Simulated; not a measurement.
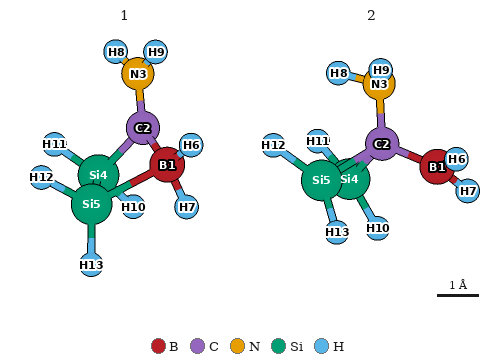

Two geometries of CH8BNSi2 (coarse preliminary run), drawn at one scale. One is the start of a relaxation, the other its converged end. The picture is a ball-and-stick view, seen at a tilt.

All numbers below come from an electronic-structure code, RKS PBE-D4/def2-SVP. Set-up: force threshold 0.03 eV/Å; at most 200 steps.

> Which geometry has the lower energy?

Structure 1 is the relaxed one. The start comes from a force field. H7 moves most after the best rigid fit: 1.12 Å. Largest moves by element: H 1.12 Å, Si 0.74 Å, B 0.69 Å, C 0.51 Å, N 0.36 Å. Near-neighbour distances that change, for instance: B1–Si5 2.848 → 2.082 Å, C2–Si5 1.851 → 2.515 Å, C2–N3 1.467 → 1.329 Å, Si4–Si5 2.250 → 2.347 Å. New bonds form: B1–Si5 (2.85 → 2.08 Å). Bonds break: C2–Si5 (1.85 → 2.52 Å). Bond angles that change, for instance: C2–Si4–Si5 52.3° → 71.4°, H10–Si4–H11 128.1° → 109.5°, H12–Si5–H13 126.4° → 109.8°. The energy falls by 210.5 kJ/mol in 16 accepted moves (17 points after the start). Largest force component: 2.4 eV/Å at the start, 0.027 eV/Å at the end. The line search rejected the trial step at point 12 of the run, counted from 0.

The run behind this (13 atoms in its input) took 33 s of wall time on 4 threads of Arm Neoverse V1. Launch command: `dft run in.yaml --threads 4 --pin off --events-out ev --progress --plain --max-ram 10444MiB`. The host was shared with other jobs. The program was a development build.
